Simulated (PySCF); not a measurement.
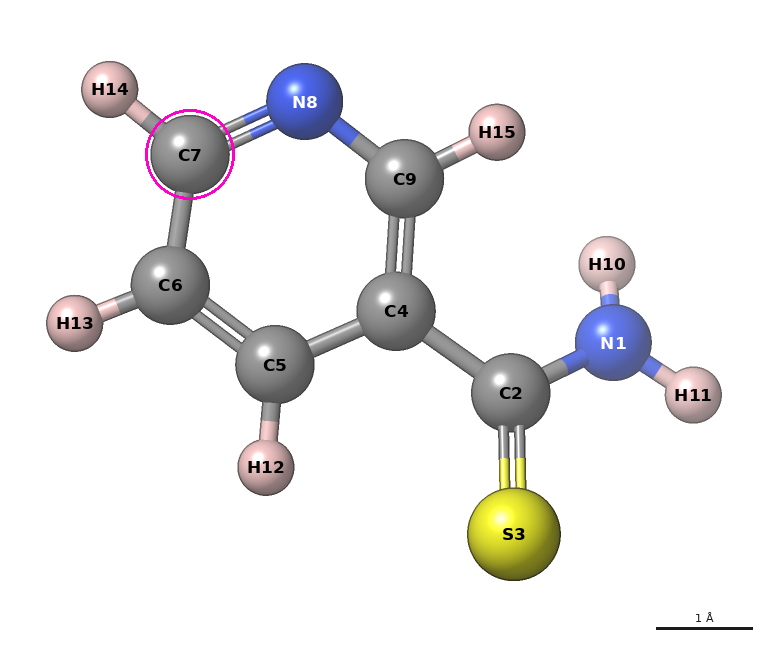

Orthographic view. Atoms fade into the background with distance from the viewer. The computed structure is the end point of a PBE0-D3(BJ)/def2-TZVP optimisation. No frequency run is at hand to confirm it as a minimum.

Name the neighbours of the circled atom.

Answer. The circled atom is C7; it is bonded to C6, N8, H14.

Which two atoms are farthest apart in space?

Answer. H11 and H14, 6.95 Å.

Which atom is farthest from the viewer?

Answer. H10, 1.1 Å behind the mean position.

What is the shortest path along bonds from the circled atom to H12?

Answer. C7–C6–C5–H12, 3 bonds; through space the two are 3.38 Å apart.

Timing: the PBE0-D3(BJ)/def2-TZVP geometry optimisation behind this (15 atoms in its input) took 11 min of wall time on 2 threads of AMD EPYC, with a peak memory of 2.1 GiB. The host was shared, so the time is rough.
